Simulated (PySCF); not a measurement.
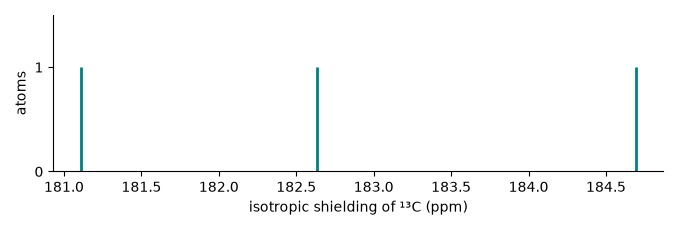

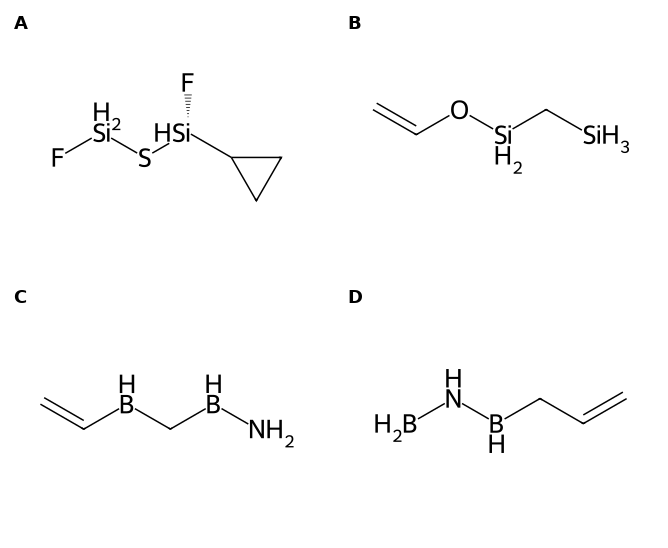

The sticks are computed shieldings of one of the molecules, for one fixed geometry (GFN2-xTB) with near-equal lines merged to their mean. Low shielding means a high chemical shift. Method: GIAO PBE0/pcSseg-1 NMR shielding, non-relativistic, gas phase (PySCF 2.14.0).

Match the spectrum to a structure.

Answer. A, `F[SiH2]S[Si@H](F)C1CC1`. Its 3 C atoms give lines at 181.1, 182.6, 184.7 ppm.

The geometry is semi-empirical. Around B, Si such bond lengths and angles can be off by a tenth of an ångström or more and by several degrees, and values that hang on the shape move with them.

Cost: 4 timed runs behind this (PBE0/pcSseg-1 NMR shielding; inputs of 15 to 16 atoms) took 44 s to 1.9 min of wall time each, on one thread of Intel Xeon at 2.5 GHz. The hosts were shared, so the times are rough.
